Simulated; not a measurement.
## Run report: C2H6F2Zr (charge +1), single-point calculation

The run: single-point calculation of C2H6F2Zr, charge +1, multiplicity 3. Method and program: UKS CAM-B3LYP-d3bjatm/def2-TZVP.

The geometry comes from this level: PBE0-D4/def2-TZVP.

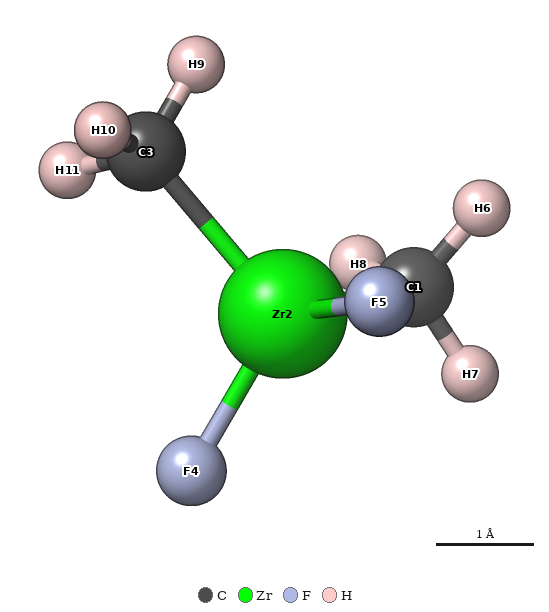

The structure (ball-and-stick view, seen at a tilt; atoms are numbered from 1 in the order of the input). Sticks mark near contacts. Bond lengths as drawn: C–H 1.10 Å, C–Zr 2.21 Å and F–Zr 1.90 Å.

**The input**
```yaml
crystal:
  periodic: [false, false, false]
  atoms:
    - {symbol: C, position_ang: [-1.647874, 0.696252, 0.265438]}
    - {symbol: Zr, position_ang: [0.261979, 0.374803, -0.798086]}
    - {symbol: C, position_ang: [1.414119, -1.035864, 0.452407]}
    - {symbol: F, position_ang: [-0.104086, -0.436941, -2.479518]}
    - {symbol: F, position_ang: [1.203719, 2.025524, -0.888831]}
    - {symbol: H, position_ang: [-1.512373, 1.331256, 1.148542]}
    - {symbol: H, position_ang: [-2.407100, 1.165871, -0.369836]}
    - {symbol: H, position_ang: [-2.050981, -0.266288, 0.605150]}
    - {symbol: H, position_ang: [1.235351, -0.815300, 1.512942]}
    - {symbol: H, position_ang: [2.493701, -0.964935, 0.278847]}
    - {symbol: H, position_ang: [1.113524, -2.074377, 0.272944]}
basis:
  gaussian: {orbitals: def2-TZVP}
total_charge: 1
magnetization: {spin_polarized: true, initial_magnetization: 2}
hamiltonian: {xc: {name: CAM-B3LYP}, dispersion: d3bjatm}
accuracy: high
```

Run on 4 threads of Arm Neoverse V2, 23 GiB of memory available, shared host.

Command:
```bash
dft run in.yaml --threads 4 --pin off --events-out ev --progress --plain --max-ram 10444MiB
```

**Log**
```
Error: a molecule whose nuclei and cores have a total charge of 48 cannot have a net charge of 1 together with 2 unpaired electrons
```

**What the run reported**

| quantity | value |
| --- | --- |
| outcome | refused by the program |

A setting was made wrong on purpose: the charge and multiplicity don't fit the number of electrons. The program refused the input: “a molecule whose nuclei and cores have a total charge of 48 cannot have a net charge of 1 together with 2 unpaired electrons”

The run behind this (11 atoms in its input) lasted 0.05 s of wall time on 4 threads of Arm Neoverse V2. The machine was shared, so the time is rough. The program was a development build.
